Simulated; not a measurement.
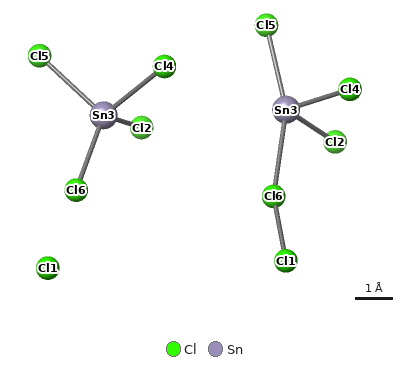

Two geometries of SnCl$_{5}$ (charge −1) (coarse preliminary run), drawn at one scale. One is the start of a relaxation, the other its converged end. The picture is a ball-and-stick view, seen from a free direction.

Theory: RKS PBE-D4/def2-SVPD. Settings: force threshold 0.03 eV/Å; at most 250 steps.

Q: Which geometry has the lower energy?

A: The left one is the relaxed one. The energy falls by 18.4 kcal/mol in 8 geometry steps. Largest force component: 2.2 eV/Å at the start, 0.018 eV/Å at the end. The atom that moves furthest after the best rigid fit is Cl5 (1.13 Å). Largest moves by element: Cl 1.13 Å, Sn 0.61 Å. Some distances before and after: Cl1–Cl6 2.111 → 2.570 Å, Sn3–Cl6 2.709 → 2.465 Å, Sn3–Cl5 2.515 → 2.444 Å, Cl2–Sn3 2.471 → 2.443 Å. Among the angles between lasting bonds that change: Cl5–Sn3–Cl6 158.8° → 115.5°, Cl4–Sn3–Cl6 88.7° → 115.8°, Cl2–Sn3–Cl6 96.2° → 115.6°.

Cost: the run behind this (6 atoms in its input) needed 9.5 s of wall time on one NVIDIA H100 GPU, with 2 threads of AMD EPYC 7R13. The host and GPU were shared, so the time is rough. The program was a development build.
